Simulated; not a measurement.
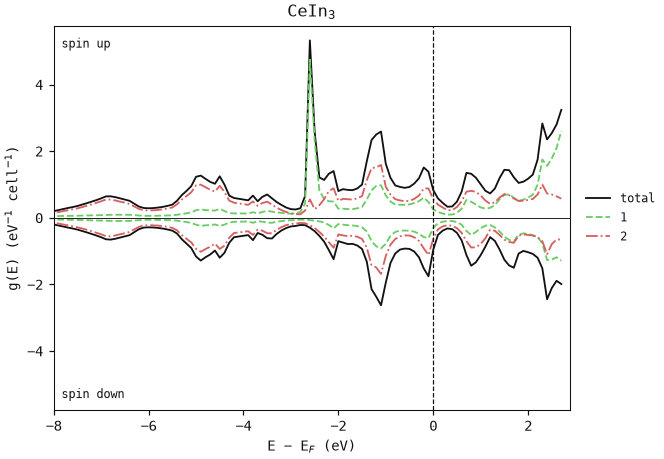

Density of states. Energies are counted from the Fermi level. The partial curves are projected on Löwdin-orthogonalised atomic shells. Spin-down states are drawn negative.

System: CeIn3, space group Pm-3m (No. 221), 4 atoms in the cell, AuCu3 type.

Method: DFT PBE+U by linear response, scalar-relativistic, plane waves, PAW, spin-polarised, 6×6×6 k mesh.

Question: The numbered curves are projections. Which is which? The candidates: Ce, In.

Answer: 1 is Ce; 2 is In.

Question: Metal or insulator, and how many states lie at the Fermi level?

Answer: It is a metal. The density of states at the Fermi level isn't well fixed here: it changes fast, and within 0.3 eV it runs from 0.65 to 3.1 per eV and cell.

The run may have settled in a state above the lowest, so this need not be the ground state.

The run behind this (4 atoms in its input) needed 4.4 min of wall time on 4 threads of Arm Neoverse V1, with a peak memory of 1.3 GiB. The host was shared, so the time is rough. The program was a development build.
